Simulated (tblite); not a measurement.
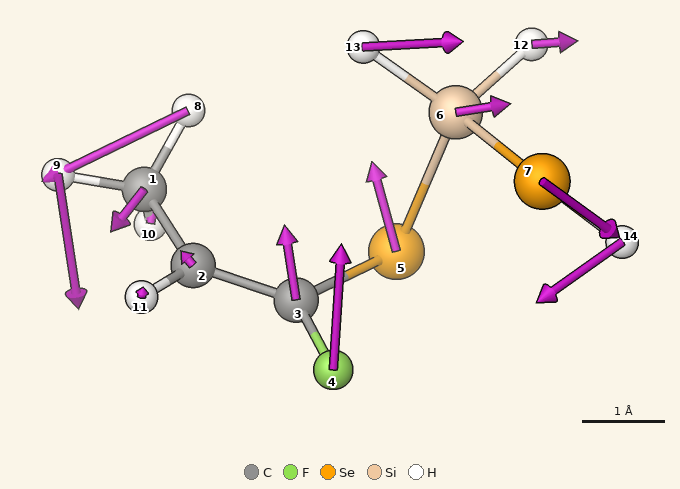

This is a relaxation of C$_{3}$H$_{7}$FSe$_{2}$Si. The starting structure is drawn; purple arrows show the displacements, at their true length. The two geometries are superimposed by the best rigid fit.

Style: ball-and-stick. Shown at a tilt.

Computed with GFN2-xTB geometry optimisation, gas phase (tblite 0.8.0). 

Question: Describe the change and its energy.

Answer: H8 moves most after the best rigid fit: 2.02 Å. By element the largest moves are H 2.02 Å, F 1.60 Å, Se 1.50 Å, C 0.96 Å, Si 0.71 Å. Among the contacts that change: Se7–H14 1.536 → 1.433 Å, C3–Se5 1.938 → 1.912 Å, C1–H10 1.111 → 1.090 Å, C2–C3 1.340 → 1.324 Å. Bond angles that change, for instance: Si6–Se7–H14 90.4° → 96.7°, Se5–Si6–H12 109.1° → 102.9°, C3–Se5–Si6 91.3° → 97.2°. Among other motions, groups turn about Si6–Se7 by about 105°, C3–Se5 by about 70°, C1–C2 by about 60°. After 195 geometry steps the energy has fallen by 8.18 kcal/mol. Cost: 2.8 s on 1 thread of Intel(R) Xeon(R) Platinum 8175M CPU @ 2.50GHz (shared host).
